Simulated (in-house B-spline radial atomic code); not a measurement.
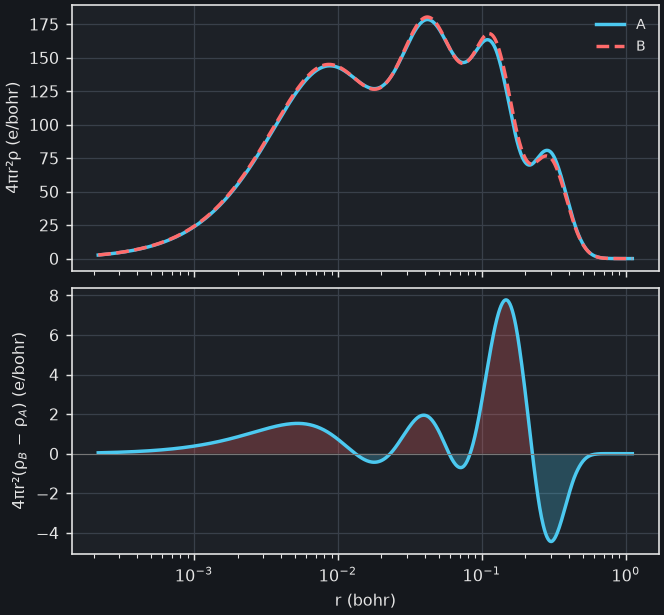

Np⁴⁹⁺ (Z = 93, 44 electrons) was computed in two configurations: [Ar] 3d10 4s2 4p5 4d9 (4p1/2: 2, 4p3/2: 3, 4d3/2: 3.6, 4d5/2: 5.4); [Ne] 3s1 3p6 3d10 4s2 4p6 4d9 (open shells shared over both j by 2j + 1). Level of theory: Dirac-Hartree-Fock, average of configuration, Fermi nucleus, basis-set limit. Computed with an in-house B-spline radial code.

The plot shows both radial densities and the radial density of run B less that of run A; on the logarithmic r axis, areas aren't charges.

### Which run is A and which is B? Where does the charge move?

A is [Ne] 3s1 3p6 3d10 4s2 4p6 4d9 (open shells shared over both j by 2j + 1); B is [Ar] 3d10 4s2 4p5 4d9 (4p1/2: 2, 4p3/2: 3, 4d3/2: 3.6, 4d5/2: 5.4). B holds 0.72 electrons more than A where the difference is positive (most at r = 0.15 bohr) and 0.72 electrons fewer where it is negative (most at r = 0.30 bohr), with no net change. The energy of B less that of A is −4977 eV.

Cost: of two timed runs behind this, the shorter took 0.83 s of wall time and the longer 0.9 s, on one thread (processor not recorded).
